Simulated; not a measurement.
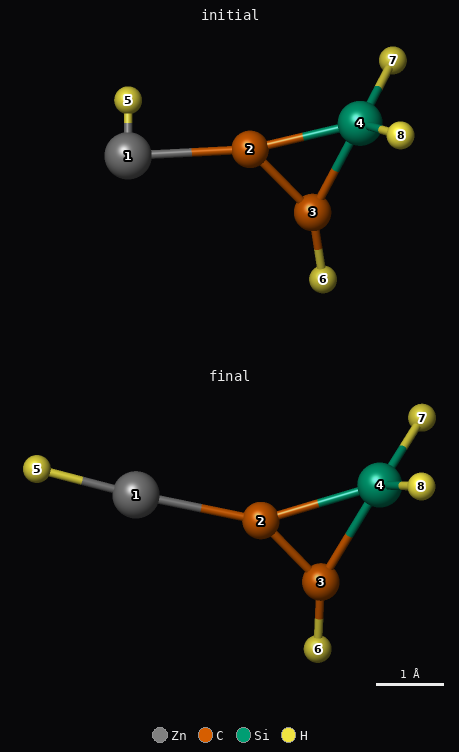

The structure of C2H4SiZn (coarse preliminary run) before (top) and after (bottom) a relaxation, at one scale.

The picture is a ball-and-stick view, seen at a tilt.

The start comes from a force field.

Method: RKS PBE-D4/def2-SVP. Set-up: force threshold 0.03 eV/Å; at most 200 steps.

Summarise the run.

Answer. The energy falls by 15.629 eV in 12 geometry steps. Largest force component: 57 eV/Å at the start, 0.003 eV/Å at the end. The atom that moves furthest after the best rigid fit is H5 (1.38 Å). Largest moves by element: H 1.38 Å, Zn 0.36 Å, Si 0.30 Å, C 0.26 Å. Some distances before and after: Zn1–H5 0.833 → 1.544 Å, C3–Si4 1.651 → 1.825 Å, C2–Si4 1.703 → 1.876 Å, Zn1–C2 1.834 → 1.920 Å. Bond angles that change, for instance: C2–Zn1–H5 86.8° → 176.7°, Zn1–C2–Si4 167.0° → 149.1°, Zn1–C2–C3 129.7° → 144.3°.

Run time: the run behind this (8 atoms in its input) took 15 s of wall time on 4 threads of Arm Neoverse V1. Command: `dft run in.yaml --threads 4 --pin off --events-out ev --progress --plain --max-ram 10444MiB`. The host was shared with other jobs. The program was a development build.
